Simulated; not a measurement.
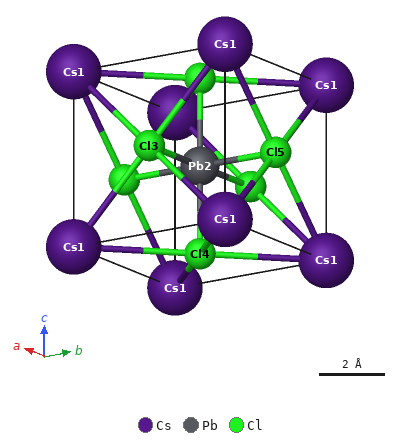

Fig. 1: The structure as given in the input (ball-and-stick view of the cell of the calculation, seen at an oblique angle; atoms are numbered from 1 in the order of the input). An atom can appear more than once, as a periodic image.

# Single-point calculation, with input and output: CsPbCl3

System: CsPbCl3 (Pm-3m, 5 atoms in the cell).
Method: DFT, r2SCAN, plane waves, PAW, no spin polarisation.

The structure was built on a prototype by a generator; it need not be a known phase. Figures and captions count atoms from 1; the log counts them from 0 in places.

**The input**
```yaml
crystal:
  lattice:
    - [5.6050019085, 0.0, 0.0]
    - [0.0, 5.6050019085, 0.0]
    - [0.0, 0.0, 5.6050019085]
  atoms:
    - { symbol: Cs, position: [0.0, 0.0, 0.0] }
    - { symbol: Pb, position: [0.5, 0.5, 0.5] }
    - { symbol: Cl, position: [0.0, 0.5, 0.5] }
    - { symbol: Cl, position: [0.5, 0.5, 0.0] }
    - { symbol: Cl, position: [0.5, 0.0, 0.5] }
basis:
  ecutwfc: 500
  ecutrho_ratio: 4
kpoints:
  mp_grid: { grid: [6, 6, 6], shift: [0.5, 0.5, 0.5] }
hamiltonian:
  xc: r2scan
scf:
  occupations: { method: tetrahedron_uncorrected }
output:
  forces: true
  stress: true
```

Machine: 8 threads of AMD EPYC (Zen 3), 32 GiB of memory available, shared host.

Launch command:
```bash
dft run input.yaml --threads 8 --pin off --max-ram 15360MiB --backend cpu --events-out ev --progress --plain --runs-dir out
```

**The program's output**
```
Engine: dft, x86_64-unknown-linux-gnu
Pseudopotentials: kind: paw
Pseudopotential: Cs, paw, valence charge 9, recommended cutoff 500 eV (meta_gga), Cs.paw
Pseudopotential: Pb, paw, valence charge 14, recommended cutoff 500 eV (meta_gga), Pb.paw
Pseudopotential: Cl, paw, valence charge 7, recommended cutoff 500 eV (meta_gga), Cl.paw
Functional definition: r2SCAN
  parameter k0 = 0.174
  parameter k1 = 0.065
  parameter a1 = 4.9479
  exchange = r2scan_x(k0 = k0, k1 = k1, a1 = a1)
  correlation = r2scan_c
Crystal: 5 atoms, lattice volume = 176.087 Å³
Basis set: ecut = 500 eV, 4457 PW (Γ), exchange–correlation on 180×180×180 points (64 copies of the dense FFT grid, shifted against one another)
Bands: 27, of which v1, the nominal top of the filled ones, is band 22 counted from 1 (21 counted from 0)
Symmetry: 48 space group operations
Space group: Pm-3m (ITA 221), of the structure as read, at distance tolerance 5.6e-5 Å
k-points: 10 of 216
Non-local potential: Cs, projectors of the file, l = 0: 3, l = 1: 2, l = 2: 2, l = 3: 2
Non-local potential: Pb, projectors of the file, l = 0: 2, l = 1: 2, l = 2: 2, l = 3: 2
Non-local potential: Cl, projectors of the file, l = 0: 2, l = 1: 2, l = 2: 2
PAW form: soft (Blöchl's): semilocal exchange-correlation on the pseudo side does not see the compensation charge
PAW frozen core: Cs, regenerated for the run's functional (the file was generated under x = pbe(κ = 0.804, μ = 0.2195149727645171), c = pbe(β = 0.06672455060314922))
PAW frozen core: Pb, regenerated for the run's functional (the file was generated under x = pbe(κ = 0.804, μ = 0.2195149727645171), c = pbe(β = 0.06672455060314922))
PAW frozen core: Cl, regenerated for the run's functional (the file was generated under x = pbe(κ = 0.804, μ = 0.2195149727645171), c = pbe(β = 0.06672455060314922))
PAW one-centre angular grid: Cs, 302 points (default); XC on 160 Gauss nodes
PAW one-centre angular grid: Pb, 590 points (default); XC on 160 Gauss nodes
PAW one-centre angular grid: Cl, 302 points (default); XC on 160 Gauss nodes
Initial density: superposition of atomic densities (neutral atoms: chi_scale 0, normalization atom), corrected by the library's trained network
Initial wavefunctions: pseudopotential atomic-orbital guess
Functional: x = r2scan, c = r2scan; τ floored in thin density (d = 2e-4 eV/Å³)
SCF iter   1: F=—  HF=-20866.126643 eV  |F-HF|=—  |Δ(HF+E_count)|=         —  Δρ=4.52e-3  dr2=2.38e-2  dr2_τ=5.61e-3  ethr=1.77e-3  ⟨swp⟩=8.1  Hψ=1483  notcnv=0
preconditioner: auto → Resta (q_TF=auto, 2.165 Å⁻¹)  ε∞=2.7  [insulator: Δε(μ)=2.989 eV  Ē_g=14.076 eV  n_scr=26 (ndim 8)  ℏωp=18.1 eV  f_vac=0.060  ε∞_Penn≈2.7]
SCF iter   2: F=—  HF=-20866.152038 eV  |F-HF|=—  |Δ(HF+E_count)|=   2.54e-2  Δρ=2.02e-3  dr2=5.13e-3  dr2_τ=2.30e-4  ethr=5.40e-5  ⟨swp⟩=3.3  Hψ=649  notcnv=0  defer=10
SCF iter   3: F=—  HF=-20866.151362 eV  |F-HF|=—  |Δ(HF+E_count)|=   6.76e-4  Δρ=5.43e-4  dr2=3.73e-4  dr2_τ=5.25e-5  ethr=1.16e-5  ⟨swp⟩=3.0  Hψ=582  notcnv=0  defer=10
SCF iter   4: F=—  HF=-20866.151384 eV  |F-HF|=—  |Δ(HF+E_count)|=   2.21e-5  Δρ=8.36e-5  dr2=1.26e-5  dr2_τ=1.58e-6  ethr=8.47e-7  ⟨swp⟩=3.2  Hψ=469  notcnv=0  defer=10
SCF iter   5: F=—  HF=-20866.151348 eV  |F-HF|=—  |Δ(HF+E_count)|=   3.61e-5  Δρ=2.11e-5  dr2=6.42e-7  dr2_τ=5.50e-8  ethr=2.86e-8  ⟨swp⟩=3.3  Hψ=554  notcnv=0  defer=10
SCF iter   6: F=-20866.151348 eV  HF=-20866.151348 eV  |F-HF|=9.12e-9  |Δ(HF+E_count)|=   6.58e-7  Δρ=3.28e-6  dr2=2.83e-8  dr2_τ=1.14e-9  ethr=2.27e-10  ⟨swp⟩=8.1  Hψ=1353  notcnv=0
SCF 1 converged in 6 iterations: F = -20866.151348 eV  dr2 = 2.83e-8
  greatest PAW one-centre occupation: 0.982 electrons in one spin orbital (limit 2), on the Pb atom at site 1 (counted from 0), in its partial waves of l = 2
SCF converged after 6 iterations
Free energy (F): -20866.151348 eV
Harris-Foulkes:  -20866.151348 eV  (|F-HF|=9.12e-9)
Internal energy: -20866.151348 eV  (E = F + TS)
E sigma→0 (E₀):  -20866.151348 eV
Fermi energy:    3.482129 eV
--- Per-component energies (eV) ---
  E_band       = -260.511958
  E_kinetic    = 911.652891
  E_local      = -2666.727859  (includes V_loc(G=0)·N_el)
  E_nonlocal   = 465.156456
  E_hartree    = 1011.184437
  E_xc         = -685.295301
  E_vxc        = -689.839016  (∫ρ·V_xc dr)
  E_paw        = -17522.529774  (= ΣΔE_a)
  E_vpaw       = -342.083760  (= ΣTr[D̂ρ^β])
  E_aug_tail   = 0.000133  (compensation charges beyond the density's cutoff)
  E_vtau       = 38.959195  (kinetic-family band-sum trace: ∫τ·v_τ [+ j·A + Jᵃ·Aᵃ] dr)
  E_ewald      = -2380.198493
  E_core_change = 0.606161  (= ΣΔE_core)
  E_smearing   = -0.000000  (= −TS)
  E_closure    = 0.000000  (closes the sum)
  Σ components = -20866.151348   (vs F -20866.151348, Δ=0.00e0)
--- Forces (eV/Å), atoms counted from 1 ---
  atom   1  Cs    -0.00000000     0.00000000     0.00000000
  atom   2  Pb     0.00000000    -0.00000000    -0.00000000
  atom   3  Cl     0.00000000     0.00000000     0.00000000
  atom   4  Cl     0.00000000    -0.00000000    -0.00000000
  atom   5  Cl     0.00000000     0.00000000    -0.00000000
  max |Σ_I F_I| component: 4.87e-29 eV/Å
--- Stress (GPa, compression-positive) ---
        0.969493      -0.000000       0.000000
        0.000000       0.969493       0.000000
        0.000000       0.000000       0.969493
  P = ⅓ Tr σ = 0.9695 GPa (9.695 kbar)
--- Band table (eV; the first three rows and the last of 10) ---
  k-point 0: bands = ["-18.1077", "-13.5477", "-13.5477", "-13.2871", "-13.2871", "-13.2871", "-11.9910", "-11.1345", "-11.1345", "-4.5566", "-4.5566", "-4.5473", "-3.0952", "-0.8768", "-0.8768", "-0.5951", "1.0049", "1.0049", "1.0790", "1.1332", "1.1666", "1.1666", "7.9059", "8.6594", "8.6594", "9.5320", "9.5851"]
  k-point 1: bands = ["-18.1067", "-13.5476", "-13.4953", "-13.2878", "-13.2878", "-13.2871", "-11.9239", "-11.2884", "-11.1335", "-4.5551", "-4.5490", "-4.5364", "-3.5858", "-0.8415", "-0.7596", "0.1431", "0.8984", "0.9631", "1.0882", "1.1096", "1.1369", "1.3232", "8.2979", "8.9018", "8.9863", "9.1321", "9.5688"]
  k-point 2: bands = ["-18.1056", "-13.5474", "-13.4406", "-13.2885", "-13.2885", "-13.2871", "-11.7823", "-11.5194", "-11.1325", "-4.5463", "-4.5413", "-4.5329", "-3.9114", "-0.8045", "-0.7125", "0.4639", "0.8199", "0.9717", "1.0384", "1.0768", "1.0996", "2.0029", "7.4806", "9.0421", "9.3758", "9.5033", "9.5143"]
  k-point 9: bands = ["-18.1025", "-13.3672", "-13.3672", "-13.2899", "-13.2899", "-13.2899", "-11.6235", "-11.5558", "-11.5558", "-5.2239", "-4.6045", "-4.6045", "-4.5948", "0.4492", "0.4965", "0.4965", "0.7901", "0.7901", "1.4330", "1.4330", "1.4589", "3.4821", "6.5046", "6.5046", "6.6324", "9.6397", "10.0079"]
```

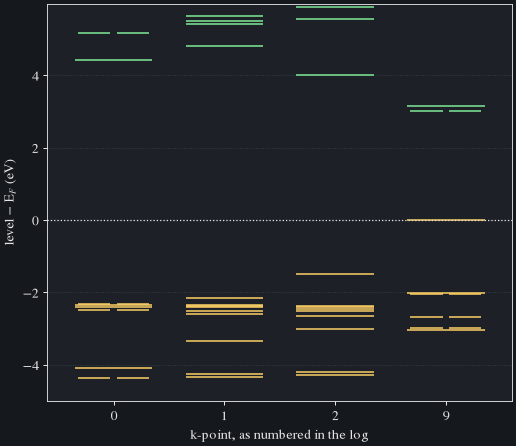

Fig. 2: Kohn–Sham levels near the Fermi level (dotted) at the few k-points that the log prints; levels within 0.02 eV of each other stand side by side. Among these points the highest filled and lowest empty levels are 3.02 eV apart, which is the gap on the mesh.

**Key numbers**

- outcome: converged
- space group (tolerance 0.01 Å): Pm-3m (221)
- electrons treated: 44
- free energy: −20866.1513 eV
- Fermi energy: 3.482 eV
- gap on the k-point mesh: 3.02 eV
- pressure: 0.97 GPa
- largest force (length of the vector): under 0.001 eV/Å
- wall time: 4.7 s (CPU time 22 s)
- peak memory: 1 GiB

**Remarks**

Settings chosen away from the usual ones: scf.occupations.width = null, scf.occupations.method = "tetrahedron_uncorrected", kpoints.mp_grid.shift = [0.5, 0.5, 0.5]. Spin–orbit coupling is left out, which matters for Pb.
